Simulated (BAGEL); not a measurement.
# HF/def2-TZVP (density fitting with qzvpp-jkfit) run of HNO2 (nitrous acid)

What is the vertical singlet–triplet gap of HNO2 (nitrous acid) at HF/def2-TZVP (density fitting with qzvpp-jkfit)? 

The calculation is run with BAGEL 1.2.2.

### Step 1. Starting point

The species is HNO2 (4 atoms), meant as a singlet with charge 0. SMILES: `O=NO`. The shape is that of a GFN2-xTB optimisation.

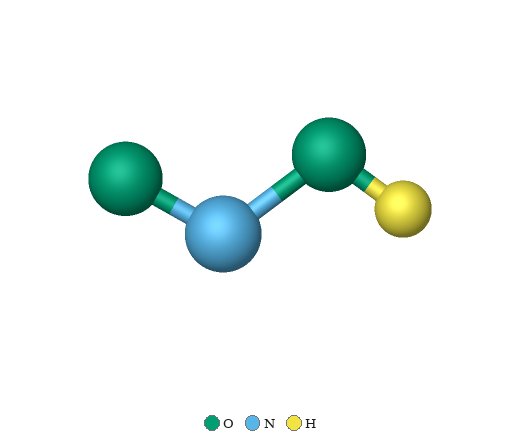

Viewed from a chosen angle; oxygen teal, nitrogen blue, hydrogen yellow.

### Step 2. A single-point energy at HF/def2-TZVP (density fitting with qzvpp-jkfit)

input.json reads:

```json
{ "bagel" : [

{
  "title" : "molecule",
  "basis" : "def2-tzvp.json",
  "df_basis" : "qzvpp-jkfit",
  "angstrom" : true,
  "geometry" : [
    { "atom" : "O", "xyz" : [       0.424700,       0.045690,       1.471310 ] },
    { "atom" : "N", "xyz" : [       0.319310,      -0.411420,       0.387280 ] },
    { "atom" : "O", "xyz" : [      -0.357270,       0.415910,      -0.505360 ] },
    { "atom" : "H", "xyz" : [      -0.386730,      -0.050180,      -1.353230 ] }
  ]
},

{ "title" : "hf" },

{ "title" : "print", "file" : "orbitals.molden", "orbitals" : true }

]}
```

The basis set def2-TZVP is read from a file made from the Basis Set Exchange's data (not shown).

Launch:

```bash
$ BAGEL_NUM_THREADS=1 BAGEL input.json > input.out
```

What it wrote:

```text
* using 1 threads per process

  ===============================================================
  ===============================================================

  *** Geometry ***

  { "atom" : "O", "xyz" : [      0.802567,      0.086342,      2.780373 ] },
  { "atom" : "N", "xyz" : [      0.603408,     -0.777471,      0.731853 ] },
  { "atom" : "O", "xyz" : [     -0.675142,      0.785956,     -0.954992 ] },
  { "atom" : "H", "xyz" : [     -0.730814,     -0.094826,     -2.557234 ] },

  Number of auxiliary basis functions:      249

  Since a DF basis is specified, we compute 2- and 3-index integrals:
    o Being stored without compression. Storage requirement is 0.020 GB

  Number of basis functions:       99
  Number of electrons      :       24

    * METHOD: MOLECULE                             0.14

  *** RHF ***

  === Nuclear Repulsion ===
    69.8154170650

      * DIIS with orbital gradients will be used.

  === RHF iteration (def2-tzvp.json) ===
      0       -204.50056148          0.02648606           0.03
      1       -204.59600032          0.02177102           0.03
      2       -204.72459139          0.00221493           0.03
      3       -204.72782323          0.00117687           0.03
      4       -204.72877485          0.00048859           0.03
      5       -204.72903846          0.00026179           0.03
      6       -204.72912047          0.00010561           0.03
      7       -204.72913762          0.00003598           0.03
      8       -204.72913848          0.00001961           0.03
      9       -204.72913864          0.00000863           0.03
     10       -204.72913869          0.00000230           0.03
     11       -204.72913869          0.00000134           0.03
     12       -204.72913870          0.00000044           0.03
     13       -204.72913870          0.00000018           0.03
     14       -204.72913870          0.00000007           0.03
     15       -204.72913870          0.00000004           0.03
     16       -204.72913870          0.00000001           0.03
     17       -204.72913870          0.00000001           0.03
    * SCF iteration converged.

    * Permanent dipole moment:
           (    0.101926,     0.368778,     0.929646) a.u.

    * METHOD: HF                                   0.68

    * METHOD: PRINT                                0.03

  ===============================================================
```

Run time: 1 s. Hardware: 1 thread of Arm Neoverse N1, shared host; peak memory 0.082 GiB.

### Step 3. The triplet, same level

job.json reads:

```json
{ "bagel" : [

{
  "title" : "molecule",
  "basis" : "def2-tzvp.json",
  "df_basis" : "qzvpp-jkfit",
  "angstrom" : true,
  "geometry" : [
    { "atom" : "O", "xyz" : [    0.424700,    0.045690,    1.471310 ] },
    { "atom" : "N", "xyz" : [    0.319310,   -0.411420,    0.387280 ] },
    { "atom" : "O", "xyz" : [   -0.357270,    0.415910,   -0.505360 ] },
    { "atom" : "H", "xyz" : [   -0.386730,   -0.050180,   -1.353230 ] }
  ]
},
{
  "title" : "uhf",
  "nopen" : 2
},
{
  "title" : "print",
  "file" : "orbitals.molden",
  "orbitals" : true
}

]}
```

The basis set def2-TZVP is read from a file made from the Basis Set Exchange's data (not shown).

Launch:

```bash
$ BAGEL_NUM_THREADS=1 BAGEL job.json > job.out
```

What it wrote:

```text
* using 1 threads per process

  ===============================================================
  ===============================================================

  *** Geometry ***

  { "atom" : "O", "xyz" : [      0.802567,      0.086342,      2.780373 ] },
  { "atom" : "N", "xyz" : [      0.603408,     -0.777471,      0.731853 ] },
  { "atom" : "O", "xyz" : [     -0.675142,      0.785956,     -0.954992 ] },
  { "atom" : "H", "xyz" : [     -0.730814,     -0.094826,     -2.557234 ] },

  Number of auxiliary basis functions:      249

  Since a DF basis is specified, we compute 2- and 3-index integrals:
    o Being stored without compression. Storage requirement is 0.020 GB

  Number of basis functions:       99
  Number of electrons      :       24

    * METHOD: MOLECULE                             0.14

  *** Open-shell HF ***

  === Nuclear Repulsion ===
    69.8154170650

      * DIIS with orbital gradients will be used.

  === UHF iteration (def2-tzvp.json) ===
      0       -204.47512111          0.04388629           0.06
      1       -204.57579532          0.03392624           0.06
      2       -204.61566315          0.02641020           0.06
      3       -204.67086942          0.00196858           0.06
      4       -204.67303281          0.00131748           0.06
      5       -204.67475080          0.00114438           0.06
      6       -204.67594772          0.00099110           0.06
      7       -204.67822640          0.00069649           0.06
      8       -204.67946732          0.00031954           0.06
      9       -204.67953961          0.00024882           0.06
     10       -204.67961650          0.00011390           0.06
     11       -204.67961982          0.00005155           0.06
     12       -204.67962254          0.00002682           0.06
     13       -204.67962350          0.00001032           0.06
     14       -204.67962364          0.00000440           0.06
     15       -204.67962366          0.00000169           0.06
     16       -204.67962367          0.00000080           0.06
     17       -204.67962367          0.00000039           0.06
     18       -204.67962367          0.00000023           0.06
     19       -204.67962367          0.00000015           0.06
     20       -204.67962367          0.00000010           0.06
     21       -204.67962367          0.00000005           0.06
     22       -204.67962367          0.00000004           0.06
     23       -204.67962367          0.00000002           0.06
     24       -204.67962367          0.00000002           0.06
     25       -204.67962367          0.00000001           0.06
     26       -204.67962367          0.00000001           0.06
    * SCF iteration converged.

    * S^2 (UHF) is 2.0471

    * Permanent dipole moment:
           (    0.121004,     0.253370,     0.806329) a.u.

    * METHOD: UHF                                  1.79

    * METHOD: PRINT                                0.03

  ===============================================================
```

Run time: 2.1 s. Hardware: 1 thread of Arm Neoverse N1, shared host; peak memory 0.082 GiB.

### Step 4. Outcome

Level: HF/def2-TZVP (density fitting with qzvpp-jkfit).

| quantity | value |
| --- | --- |
| singlet: total energy | -204.72914 Eh |
| singlet: dipole moment | 2.56 D |
| singlet: HOMO energy | -12.42 eV |
| singlet: LUMO energy | 2.60 eV |
| singlet: HOMO–LUMO gap | 15.02 eV |
| triplet: total energy | -204.67962 Eh |
| triplet: dipole moment | 2.17 D |
| triplet: ⟨S²⟩ | 2.047 |
| vertical energy of the triplet above the singlet | 1.347 eV |

What this shows: At this shape the triplet lies 1.35 eV (31 kcal/mol) above the singlet.
